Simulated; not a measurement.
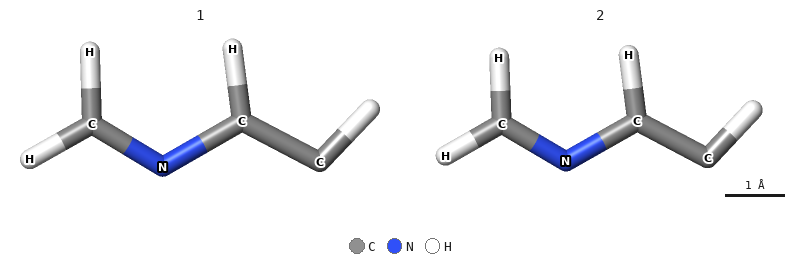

Two geometries of C3H4N (charge −1), drawn at one scale. One is the start of a relaxation, the other its converged end. The picture is a stick view, seen at a tilt.

Level of theory: RKS PBE-D4/def2-SVPD. Set-up: force threshold 0.03 eV/Å; at most 250 steps.

Which one is relaxed?

Structure 2 is the relaxed one. Over 5 geometry steps the energy falls by 45.3 kcal/mol. The largest force component goes from 3.5 to 0.019 eV/Å. The atom that moves furthest after the best rigid fit is an H atom (0.30 Å). Largest moves by element: H 0.30 Å, C 0.22 Å, N 0.11 Å. Among the contacts that change: C–N 1.568 → 1.403 Å, C–C 1.514 → 1.370 Å, C–N 1.422 → 1.288 Å, C–H 1.245 → 1.128 Å.

The run behind this (8 atoms in its input) needed 12 s of wall time on 2 threads of Arm Neoverse V1. The host was shared with other jobs. The program was a development build.
